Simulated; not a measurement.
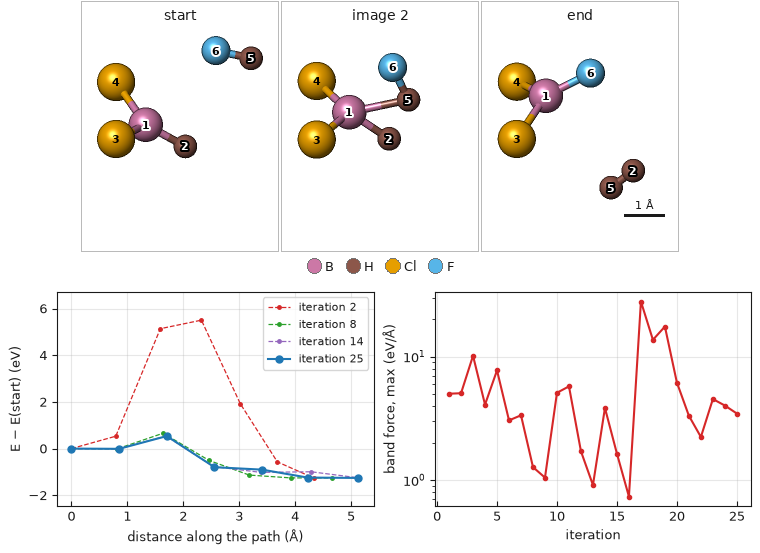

NEB run on BH₂Cl₂F, made up of BHCl$_{2}$ and HF. Images are numbered from 0 (start) to 6 (end). The plot follows the band through its iterations. Style: ball-and-stick. Shown from a free direction.

Computed with RKS PBE0-D4/def2-SVP. Settings: 5 movable images; climbing image.

### Judge this run.

The result isn't final. The run hit its time limit after 25 iterations, unconverged. The largest component of the band force went from 5 to 3.5 eV/Å. The barrier read from it is provisional: over the last two iterations the highest image moved from 0.56 eV to 0.54 eV. The largest force component is 0.28 eV/Å at the start and 0.51 eV/Å at the end; an end with forces this large is no minimum, and the barrier measured from it can be far off. The settings are unsound (end atoms swapped), so the numbers of this run aren't to be trusted. The first iteration put the highest image at 6.82 eV. The energy climbs by 0.54 eV to image 2 and then falls by 1.79 eV, so the end point sits at −1.26 eV.

Limits of the set-up: the start holds two separate molecules, 2.8 Å apart at their closest, whose relative position is a soft coordinate.

The run took 2.5 min on 2 threads of Arm Neoverse V1, with other jobs on the host.
